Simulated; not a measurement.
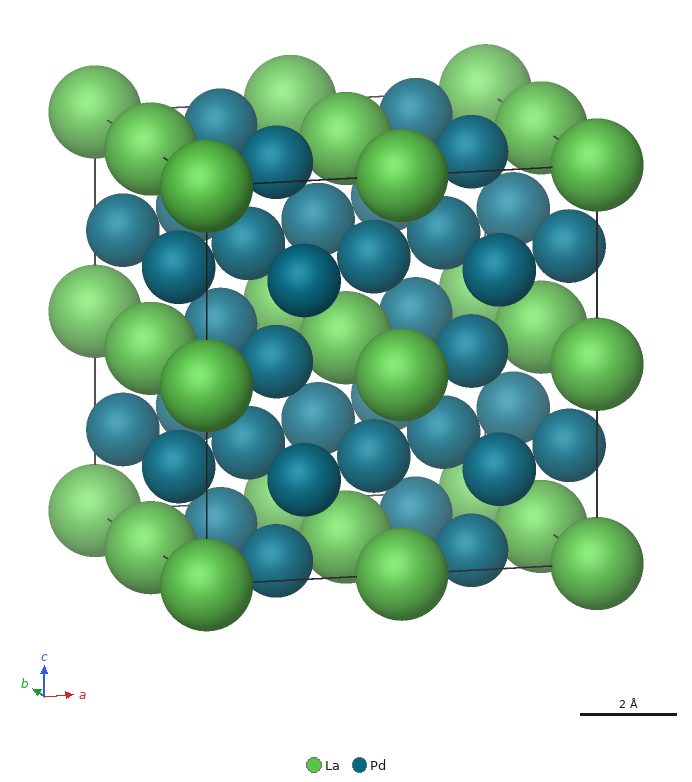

Figure 1. The structure as given in the input (spheres-only view of the cell of the calculation, seen slightly off an axis). An atom can appear more than once, as a periodic image.

**LaPd$_{3}$: single-point calculation (part 1 of 2)**

The run: single-point calculation of LaPd$_{3}$ (32 atoms in the cell). Method and program: DFT PBE, scalar-relativistic, plane waves, PAW, no spin polarisation.

The structure was built on a prototype by a generator; it need not be a known phase. It belongs to a series of runs on one base structure; here: the perfect crystal in a cell of 32 atoms.

**The input**
```yaml
crystal:
  lattice:
    - [8.4600759083, 0.0, 0.0]
    - [0.0, -8.4600759083, 0.0]
    - [0.0, 0.0, -8.4600759083]
  atoms:
    - { symbol: La, position: [0.5, 0.5, 0.0] }
    - { symbol: La, position: [0.5, 0.5, 0.5] }
    - { symbol: La, position: [0.5, 1.0, 0.0] }
    - { symbol: La, position: [0.5, 1.0, 0.5] }
    - { symbol: La, position: [0.0, 0.5, 0.0] }
    - { symbol: La, position: [0.0, 0.5, 0.5] }
    - { symbol: La, position: [0.0, 1.0, 0.0] }
    - { symbol: La, position: [0.0, 1.0, 0.5] }
    - { symbol: Pd, position: [0.5, 0.25, 0.25] }
    - { symbol: Pd, position: [0.5, 0.25, 0.75] }
    - { symbol: Pd, position: [0.5, 0.75, 0.25] }
    - { symbol: Pd, position: [0.5, 0.75, 0.75] }
    - { symbol: Pd, position: [0.0, 0.25, 0.25] }
    - { symbol: Pd, position: [0.0, 0.25, 0.75] }
    - { symbol: Pd, position: [0.0, 0.75, 0.25] }
    - { symbol: Pd, position: [0.0, 0.75, 0.75] }
    - { symbol: Pd, position: [0.25, 0.25, 0.5] }
    - { symbol: Pd, position: [0.25, 0.25, 1.0] }
    - { symbol: Pd, position: [0.25, 0.75, 0.5] }
    - { symbol: Pd, position: [0.25, 0.75, 1.0] }
    - { symbol: Pd, position: [0.75, 0.25, 0.5] }
    - { symbol: Pd, position: [0.75, 0.25, 1.0] }
    - { symbol: Pd, position: [0.75, 0.75, 0.5] }
    - { symbol: Pd, position: [0.75, 0.75, 1.0] }
    - { symbol: Pd, position: [0.25, 0.5, 0.25] }
    - { symbol: Pd, position: [0.25, 0.5, 0.75] }
    - { symbol: Pd, position: [0.25, 1.0, 0.25] }
    - { symbol: Pd, position: [0.25, 1.0, 0.75] }
    - { symbol: Pd, position: [0.75, 0.5, 0.25] }
    - { symbol: Pd, position: [0.75, 0.5, 0.75] }
    - { symbol: Pd, position: [0.75, 1.0, 0.25] }
    - { symbol: Pd, position: [0.75, 1.0, 0.75] }
basis:
  ecutwfc: 420
  xc_grid: 2
kpoints:
  mp_grid: { grid: [3, 3, 3], shift: [0.0, 0.0, 0.0] }
hamiltonian:
  xc: pbe
scf:
  occupations: { method: gaussian, width: 0.05 }
output:
  forces: true
  stress: true
  eigenvalues: true
```

Run on 8 threads of Intel Xeon (Granite Rapids), 32 GiB of memory available, shared host.

Launch command:
```bash
dft run input.yaml --threads 8 --pin off --max-ram 14336MiB --backend cpu --events-out ev --progress --plain --runs-dir out
```

**What the program printed**
```
Engine: dft, x86_64-unknown-linux-gnu
Pseudopotentials: kind: paw
Pseudopotential: La, paw, valence charge 11, recommended cutoff 420 eV (normal), La.paw
Pseudopotential: Pd, paw, valence charge 18, recommended cutoff 420 eV (normal), Pd.paw
Functional definition: PBE
  parameter kappa = 0.804
  parameter beta = 0.06672455060314922
  exchange = pbe_x(kappa = kappa, mu = beta*pi^2/3)
  correlation = pbe_c(beta = beta)
Crystal: 32 atoms, lattice volume = 605.512 Å³
Basis set: ecut = 420 eV, 11753 PW (Γ), exchange–correlation on 120×120×120 points (8 copies of the dense FFT grid, shifted against one another)
Bands: 312, of which v1, the nominal top of the filled ones, is band 260 counted from 1 (259 counted from 0)
Symmetry: 384 space group operations
Space group: Pm-3m (ITA 221), of the structure as read, at distance tolerance 8.5e-5 Å
k-points: 4 of 27
Non-local potential: La, projectors of the file, l = 0: 3, l = 1: 2, l = 2: 2, l = 3: 3
Non-local potential: Pd, projectors of the file, l = 0: 2, l = 1: 2, l = 2: 2, l = 3: 1
PAW form: soft (Blöchl's): semilocal exchange-correlation on the pseudo side does not see the compensation charge
PAW one-centre angular grid: La, 590 points (default); XC on 64 Gauss nodes
PAW one-centre angular grid: Pd, 590 points (default); XC on 64 Gauss nodes
Initial density: superposition of atomic densities (neutral atoms: chi_scale 0, normalization atom), corrected by the library's trained network
Initial wavefunctions: pseudopotential atomic-orbital guess
Functional: x = pbe(κ = 0.804, μ = 0.2195149727645171), c = pbe(β = 0.06672455060314922)
SCF iter   1: F=—  HF=-217374.174862 eV  |F-HF|=—  |Δ(HF+E_count)|=         —  Δρ=1.41e-3  dr2=8.47e-3  ethr=1.77e-3  ⟨swp⟩=4.5  Hψ=4065  notcnv=0  defer=80
preconditioner: auto → Resta (q_TF=auto, 2.660 Å⁻¹)  ε∞=15.6  [insulator: Δε(μ)=0.100 eV  Ē_g=6.982 eV  σ=0.050 eV  W_gap=0.84  n_scr=178 (ndim 8)  ℏωp=26.7 eV  f_vac=0.000  D(μ)=17.35/eV (n_scr^D=122)  ε∞_Penn≈15.6]
SCF iter   2: F=—  HF=-217374.167672 eV  |F-HF|=—  |Δ(HF+E_count)|=   7.19e-3  Δρ=7.98e-4  dr2=3.44e-3  ethr=1.63e-6  ⟨swp⟩=3.0  Hψ=2633  notcnv=0  defer=148
SCF iter   3: F=—  HF=-217374.168644 eV  |F-HF|=—  |Δ(HF+E_count)|=   9.72e-4  Δρ=1.53e-4  dr2=1.46e-4  ethr=6.62e-7  ⟨swp⟩=2.0  Hψ=1687  notcnv=0  defer=104
automatic band count: iteration 3 solves 301 bands in place of 312: the levels show a gap, and the empty bands left out lie too high to hold charge; the band table lists the bands solved (type scf.n_extra_bands for more)
SCF iter   4: F=—  HF=-217374.168368 eV  |F-HF|=—  |Δ(HF+E_count)|=   2.77e-4  Δρ=5.72e-5  dr2=2.35e-5  ethr=2.81e-8  ⟨swp⟩=2.0  Hψ=2091  notcnv=0  defer=104
SCF iter   5: F=—  HF=-217374.168553 eV  |F-HF|=—  |Δ(HF+E_count)|=   1.86e-4  Δρ=1.84e-5  dr2=1.76e-6  ethr=4.51e-9  ⟨swp⟩=2.0  Hψ=1703  notcnv=0  defer=104
SCF iter   6: F=—  HF=-217374.168553 eV  |F-HF|=—  |Δ(HF+E_count)|=   1.56e-7  Δρ=5.60e-6  dr2=1.77e-7  ethr=3.39e-10  ⟨swp⟩=2.0  Hψ=2115  notcnv=0  defer=104
SCF iter   7: F=-217374.168553 eV  HF=-217374.168553 eV  |F-HF|=5.82e-11  |Δ(HF+E_count)|=   2.64e-8  Δρ=1.06e-6  dr2=5.93e-9  ethr=1.92e-11  ⟨swp⟩=10.2  Hψ=4916  notcnv=0
SCF 1 converged in 7 iterations: F = -217374.168553 eV  dr2 = 5.93e-9
  greatest PAW one-centre occupation: 0.999 electrons in one spin orbital (limit 2), on the Pd atom at site 15 (counted from 0), in its partial waves of l = 0
SCF converged after 7 iterations
Free energy (F): -217374.168553 eV
Harris-Foulkes:  -217374.168553 eV  (|F-HF|=5.82e-11)
Internal energy: -217374.147605 eV  (E = F + TS)
E sigma→0 (E₀):  -217374.158079 eV
Entropy (-TS):   -0.020949 eV (-0.655 meV/atom)
Fermi energy:    16.778366 eV
--- Per-component energies (eV) ---
  E_band       = -4341.666100
  E_kinetic    = 13934.907444
  E_local      = -53842.140880  (includes V_loc(G=0)·N_el)
  E_nonlocal   = 5984.690890
  E_hartree    = 22158.647682
  E_xc         = -5178.432176
  E_vxc        = -6279.180802  (∫ρ·V_xc dr)
  E_paw        = -133361.758307  (= ΣΔE_a)
  E_vpaw       = -8457.252715  (= ΣTr[D̂ρ^β])
  E_aug_tail   = 0.005772  (compensation charges beyond the density's cutoff)
  E_ewald      = -67070.068031
  E_smearing   = -0.020949  (= −TS)
  E_closure    = -0.000000  (closes the sum)
  Σ components = -217374.168553   (vs F -217374.168553, Δ=0.00e0)
--- Forces (eV/Å), atoms counted from 1 ---
  atom   1  La    -0.00000000     0.00000000     0.00000000
  atom   2  La     0.00000000     0.00000000     0.00000000
  atom   3  La     0.00000000     0.00000000     0.00000000
  atom   4  La    -0.00000000     0.00000000    -0.00000000
  atom   5  La    -0.00000000     0.00000000    -0.00000000
  atom   6  La     0.00000000     0.00000000    -0.00000000
  atom   7  La     0.00000000     0.00000000    -0.00000000
  atom   8  La    -0.00000000     0.00000000    -0.00000000
  atom   9  Pd     0.00000000    -0.00000000     0.00000000
  atom  10  Pd    -0.00000000    -0.00000000     0.00000000
  atom  11  Pd     0.00000000     0.00000000     0.00000000
  atom  12  Pd     0.00000000    -0.00000000    -0.00000000
  atom  13  Pd     0.00000000    -0.00000000    -0.00000000
  atom  14  Pd     0.00000000    -0.00000000     0.00000000
  atom  15  Pd    -0.00000000     0.00000000    -0.00000000
  atom  16  Pd     0.00000000     0.00000000     0.00000000
  atom  17  Pd     0.00000000     0.00000000     0.00000000
  atom  18  Pd     0.00000000     0.00000000    -0.00000000
  atom  19  Pd    -0.00000000    -0.00000000     0.00000000
  atom  20  Pd     0.00000000    -0.00000000     0.00000000
  atom  21  Pd     0.00000000    -0.00000000     0.00000000
  atom  22  Pd    -0.00000000    -0.00000000    -0.00000000
  atom  23  Pd     0.00000000     0.00000000     0.00000000
  atom  24  Pd    -0.00000000     0.00000000    -0.00000000
  atom  25  Pd     0.00000000    -0.00000000     0.00000000
  atom  26  Pd     0.00000000    -0.00000000    -0.00000000
  atom  27  Pd     0.00000000    -0.00000000    -0.00000000
  atom  28  Pd     0.00000000     0.00000000     0.00000000
  atom  29  Pd    -0.00000000     0.00000000     0.00000000
  atom  30  Pd    -0.00000000     0.00000000    -0.00000000
  atom  31  Pd     0.00000000    -0.00000000    -0.00000000
  atom  32  Pd     0.00000000     0.00000000     0.00000000
  max |Σ_I F_I| component: 3.92e-26 eV/Å
--- Stress (GPa, compression-positive) ---
        0.378658       0.000000       0.000000
        0.000000       0.378658       0.000000
       -0.000000      -0.000000       0.378658
  P = ⅓ Tr σ = 0.3787 GPa (3.787 kbar)
--- Band table (eV) ---
  k-point 0: bands = ["-67.1325", "-67.1269", "-67.1269", "-67.1269", "-67.1212", "-67.1212", "-67.1212", "-67.1212", "-67.1212", "-67.1212", ... 91 levels left out ..., "-14.8361", "-14.8361", "-14.8316", "0.8870", "0.8870", "0.8870", "0.9937", "0.9937", "0.9937", "0.9937", "0.9937", "0.9937", "1.1078", "1.1078", "1.1078", "1.2649", "1.2649", "1.2649", "1.2995", "1.2995", "1.2995", "1.2995", "1.2995", "1.2995", "1.3448", "1.3448", "1.3448", "11.3831", "12.1389",
      "12.1389", "12.3673", "12.3673", "12.3673", "12.6854", "12.6854", "12.6854", "12.9042", "13.1008", "13.1008", "13.1008", "13.1871", "13.2163", "13.2163", "13.2163", "13.2960", "13.2960", "13.2960", "13.4544", "13.4544", "13.4544", "13.4568", "13.4568", "13.4568", "13.5277", "13.5277", "13.5277", "13.5277", "13.5277", "13.5277", "13.6848", "13.6848", "13.6848", "13.7025", "13.7025", "13.7025", "13.9736", "13.9736", "13.9736", "14.0309",
      "14.0309", "14.0309", "14.0705", "14.0705", "14.0705", "14.1772", "14.1772", "14.1772", "14.1772", "14.1772", "14.1772", "14.2012", "14.2012", "14.2012", "14.2012", "14.2012", "14.2012", "14.2030", "14.2030", "14.2030", "14.2030", "14.2030", "14.2030", "14.3340", "14.3340", "14.3340", "14.4533", "14.4533", "14.4533", "14.5007", "14.5007", "14.5007", "14.5586", "14.5586", "14.5586", "14.5586", "14.5586", "14.5586", "14.6045", "14.6045",
      "14.6045", "14.6640", "14.6640", "14.6640", "14.6846", "14.6846", "14.8530", "14.8530", "14.8530", "14.9324", "14.9324", "14.9324", "14.9997", "14.9997", "14.9997", "14.9997", "14.9997", "14.9997", "15.0181", "15.0181", "15.0181", "15.0181", "15.0181", "15.0181", "15.3475", "15.3475", "15.3475", "15.3769", "15.3769", "15.3769", "15.5552", "15.5552", "15.5552", "15.5884", "15.5884", "15.6689", "15.6689", "15.6689", "15.9797", "16.1239",
      "16.1239", "16.1239", "16.1846", "16.1846", "16.1846", "16.4137", "16.4137", "16.4137", "16.4154", "16.4154", "16.4154", "17.1601", "18.7679", "18.7679", "18.7679", "18.7679", "18.7679", "18.7679", "18.7971", "18.7971", "18.7971", "18.7971", "18.7971", "18.7971", "18.9697", "18.9697", "18.9697", "19.3437", "19.3437", "19.3437", "19.3456", "19.3456", "19.3456", "19.3884", "19.3884", "19.3884", "19.6904", "19.6904", "19.6904", "19.7020",
      "19.7020", "19.7020", "19.7020", "19.7021", "19.7021", "19.7958", "19.7958", "19.7958", "19.9305", "19.9305", "19.9305"]
```

The PBE single point behind this (32 atoms in its input) took 4.8 s on 8 threads of Intel Xeon 6975P-C (Granite Rapids). The machine was shared with other jobs. The program was a development build.
